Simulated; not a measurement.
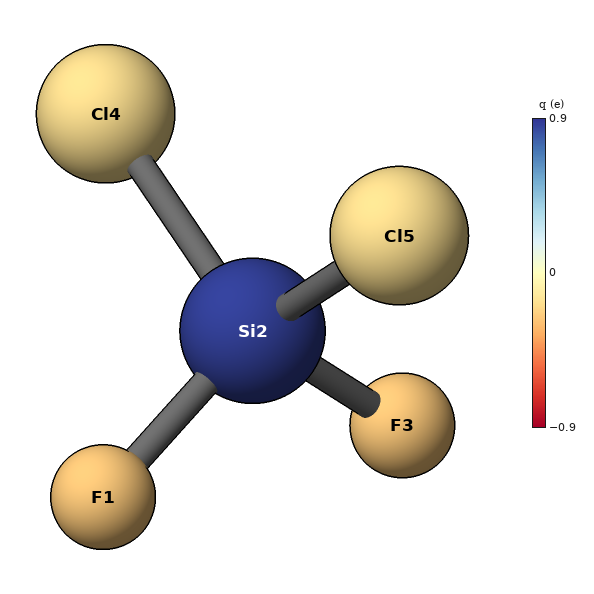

Atoms are coloured by their Mulliken charges. The geometry was computed by an optimisation with PBE-D4/def2-SVP. No frequency run is at hand to confirm it as a minimum. Level of theory: RKS PBE-D4/def2-SVP.

Give the Mulliken charges atom by atom.

```tsv
atom	value (e)
F1	−0.26
Si2	0.86
F3	−0.26
Cl4	−0.17
Cl5	−0.17
```

Mulliken values depend strongly on the basis set and can even reverse the polarity of a bond.

Time and hardware: the run behind this (5 atoms in its input) took 6.5 s (wall time) on 2 threads of AMD EPYC 7R13. The host was shared, and the program was a development build.
